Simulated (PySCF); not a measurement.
# BP₂H₇: electronic excitations at several levels of theory, part 2 of 2

PySCF 2.14.0. Atoms count from 0. The steps go on from the part before.

## (9) Excited states and response: PBE0/def2-TZVPD

What the job is given:

```
{"job": {"kind": "uv", "xc": "PBE0", "basis": "def2-TZVPD"}, "charge": 0, "multiplicity": 1}
P      1.817428     0.701851     0.415890
B      0.418764    -0.563450    -0.190746
P     -1.234321     0.112057     0.535588
H      2.919044    -0.065880    -0.065686
H      1.815897     1.582892    -0.710380
H      0.212220    -0.675569    -1.386323
H      0.530634    -1.629345     0.395572
H     -2.418165    -0.626048     0.286421
H     -1.657480     1.404178     0.136109
H     -1.295445     0.252357     1.942781
```

Method: TDDFT PBE0/def2-TZVPD, vertical, gas phase, core orbitals frozen in the response.

The log of the run:

```text
coarse grid: 8680 points
cycle   1  E = -711.4276262082  dE = -4.368e-02  |g| = 3.537e-01  |ddm| = 2.305e+00
cycle   2  E = -711.4158284781  dE =  1.180e-02  |g| = 3.892e-01  |ddm| = 9.018e-01
cycle   3  E = -711.4711025351  dE = -5.527e-02  |g| = 4.145e-02  |ddm| = 4.784e-01
cycle   4  E = -711.4715718673  dE = -4.693e-04  |g| = 1.155e-02  |ddm| = 4.796e-02
cycle   5  E = -711.4716109558  dE = -3.909e-05  |g| = 4.172e-03  |ddm| = 1.650e-02
cycle   6  E = -711.4716154888  dE = -4.533e-06  |g| = 8.184e-04  |ddm| = 4.845e-03
final grid: 72664 points
cycle   7  E = -711.4711423322  dE = -2.373e-05  |g| = 6.049e-03  |ddm| = 5.433e-02
cycle   8  E = -711.4711420154  dE =  3.168e-07  |g| = 5.610e-03  |ddm| = 1.061e-02
cycle   9  E = -711.4711498546  dE = -7.839e-06  |g| = 6.853e-04  |ddm| = 5.389e-03
cycle  10  E = -711.4711500215  dE = -1.669e-07  |g| = 9.753e-05  |ddm| = 7.454e-04
cycle  11  E = -711.4711500241  dE = -2.560e-09  |g| = 4.068e-05  |ddm| = 1.514e-04
cycle  12  E = -711.4711500246  dE = -5.650e-10  |g| = 7.894e-06  |ddm| = 4.255e-05
converged SCF energy = -711.4711500246

Static polarisability (au): isotropic 76.531, principal 64.115 71.261 94.216

Singlet excitations
state   eV       nm        f      main configurations
  1   5.0208    246.9   0.00713   H->L 0.55, H->L+1 0.43
  2   5.2712    235.2   0.02013   H->L+1 0.56, H->L 0.42
  3   5.5197    224.6   0.00447   H->L+2 0.99
  4   5.7427    215.9   0.00467   H->L+3 0.96
  5   6.1961    200.1   0.05149   H->L+4 0.93
  6   6.6633    186.1   0.09504   H->L+5 0.84
  7   6.8516    181.0   0.01912   H-1->L 0.39, H->L+6 0.31, H-1->L+1 0.24
  8   6.8860    180.1   0.03330   H->L+6 0.48, H-1->L 0.36
  9   6.9879    177.4   0.00181   H-1->L+1 0.64, H-1->L 0.18
 10   7.0910    174.8   0.05048   H->L+7 0.82

Triplet excitations (Tamm-Dancoff, eV): 4.6196 4.9757 5.4386 5.4978
```

Wall time 17 s (1 thread of Arm Neoverse V1, shared host); peak memory 0.74 GiB.

This run: HOMO -6.47 eV, LUMO -0.39 eV; lowest singlet 5.02 eV.

## (10) Excited states and response: PBE0/6-31+G*

Settings changed since step 9:

```diff
@@ -1,2 +1,2 @@
-{"job": {"kind": "uv", "xc": "PBE0", "basis": "def2-TZVPD"}, "charge": 0, "multiplicity": 1}
+{"job": {"kind": "uv", "xc": "PBE0", "basis": "6-31+G*"}, "charge": 0, "multiplicity": 1}
 P      1.817428     0.701851     0.415890
```

Level: TDDFT PBE0/6-31+G*, vertical, gas phase, core orbitals frozen in the response.

The log of the run:

```text
coarse grid: 8680 points
cycle   1  E = -711.3884965298  dE = -1.962e-02  |g| = 3.216e-01  |ddm| = 2.561e+00
cycle   2  E = -711.3826926685  dE =  5.804e-03  |g| = 3.501e-01  |ddm| = 1.226e+00
cycle   3  E = -711.4303132138  dE = -4.762e-02  |g| = 2.601e-02  |ddm| = 6.723e-01
cycle   4  E = -711.4305316383  dE = -2.184e-04  |g| = 9.657e-03  |ddm| = 6.737e-02
cycle   5  E = -711.4305652046  dE = -3.357e-05  |g| = 2.538e-03  |ddm| = 2.428e-02
cycle   6  E = -711.4305674602  dE = -2.256e-06  |g| = 3.563e-04  |ddm| = 4.552e-03
final grid: 72664 points
cycle   7  E = -711.3926768241  dE = -1.112e-05  |g| = 4.619e-03  |ddm| = 2.618e-02
cycle   8  E = -711.3926767518  dE =  7.234e-08  |g| = 4.649e-03  |ddm| = 1.241e-02
cycle   9  E = -711.3926840560  dE = -7.304e-06  |g| = 4.276e-04  |ddm| = 6.744e-03
cycle  10  E = -711.3926841262  dE = -7.021e-08  |g| = 6.547e-05  |ddm| = 8.969e-04
cycle  11  E = -711.3926841276  dE = -1.389e-09  |g| = 1.935e-05  |ddm| = 1.318e-04
cycle  12  E = -711.3926841278  dE = -1.423e-10  |g| = 3.743e-06  |ddm| = 5.461e-05
converged SCF energy = -711.3926841278

Static polarisability (au): isotropic 68.536, principal 57.133 63.925 84.550

Singlet excitations
state   eV       nm        f      main configurations
  1   5.0410    246.0   0.01430   H->L 0.85, H->L+1 0.13
  2   5.2425    236.5   0.01102   H->L+1 0.86, H->L 0.14
  3   5.6954    217.7   0.01266   H->L+2 0.99
  4   5.8513    211.9   0.01211   H->L+3 0.92
  5   6.1236    202.5   0.11386   H->L+4 0.86
  6   6.5245    190.0   0.04063   H->L+5 0.62, H->L+6 0.26
  7   6.6240    187.2   0.01999   H->L+6 0.64, H->L+5 0.32
  8   6.8600    180.7   0.03398   H-1->L 0.92
  9   6.9649    178.0   0.02912   H->L+7 0.86
 10   7.0873    174.9   0.07225   H-1->L+1 0.46, H->L+8 0.40

Triplet excitations (Tamm-Dancoff, eV): 4.7412 5.0061 5.4310 5.6042
```

Run time: 4.7 s. Hardware: 1 thread of Arm Neoverse V1, shared host; peak memory 0.41 GiB.

This run: HOMO -6.41 eV, LUMO -0.49 eV; lowest singlet 5.04 eV.

## (11) Side by side: electronic excitations

Excitations and ground-state properties, with basis size and wall time:

```csv
run,lowest singlet (eV),brightest (eV),f,gap (eV),α (Å³),μ (D),functions,time
wB97X-D/def2-SVPD,5.58,7.52,0.089,9.76,10.97,4.36,124,17 s
LC-wPBE/def2-SVPD,5.96,7.81,0.114,10.71,10.69,4.48,124,24 s
PBE0/6-31G*,5.37,7.97,0.088,6.57,9.08,4.37,64,3.7 s
PBE0/def2-SVP,5.38,7.86,0.094,6.55,9.32,4.41,85,4.8 s
PBE0/def2-TZVP,5.12,7.01,0.059,6.34,10.53,4.21,147,10 s
PBE0/aug-cc-pVDZ,4.97,5.99,0.080,5.84,11.36,4.26,140,10 s
PBE0/def2-TZVPD,5.02,6.66,0.095,6.08,11.34,4.18,186,17 s
PBE0/6-31+G*,5.04,6.12,0.114,5.92,10.16,4.41,76,4.7 s
```

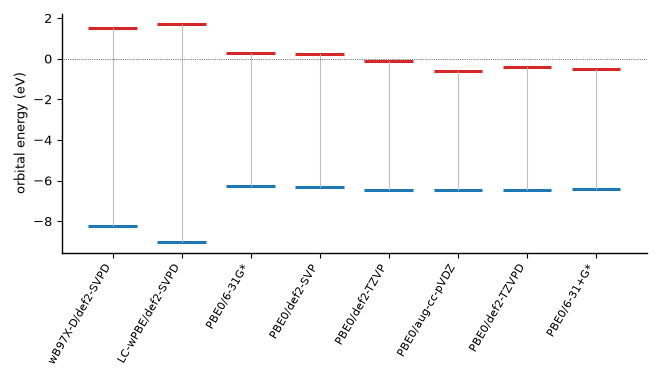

HOMO (blue) and LUMO (red) run by run.

## (12) Outcome

The summary covers parts 1 to 2.

| quantity | value |
| --- | --- |
| point group | C1 |
| rotational constants (main isotopes) | 17.87, 2.81, 2.59 GHz |
| lowest singlet (wB97X-D/def2-SVPD) | 5.58 eV (222 nm), f = 0.009 |
| brightest single state of those computed | state 7, 7.52 eV, f = 0.089 |
| lowest triplet | 5.14 eV |
| vertical ionisation energy (ΔSCF) | 8.59 eV |
| range of the lowest singlet | 4.97 to 5.96 eV |

Single values in the summary come from the first run of each kind that ended normally (wB97X-D/def2-SVPD), which need not be the best level. Over 6 steps the energy fell by 0.207 eV; of the close pairs, P2–H7 changed most, 1.356 to 1.417 Å. The first singlet state (HOMO→LUMO+1 0.48, HOMO→LUMO 0.44) lies at 5.58 eV and is weak; of the 10 states computed, the strongest absorption comes from state 7 at 7.52 eV. The lowest triplet lies 0.44 eV below the lowest singlet (triplets in Tamm-Dancoff, singlets in full TDDFT). ΔSCF puts the ionisation energy at 8.59 eV, 0.34 eV above −ε(HOMO). The lowest singlet runs from 4.97 eV (PBE0/aug-cc-pVDZ) to 5.96 eV (LC-wPBE/def2-SVPD), while the orbital gap spans 5.84 to 10.71 eV. The lowest state need not be the same one in every run. The runs solved for a few states only, so the brightest column depends on that window.
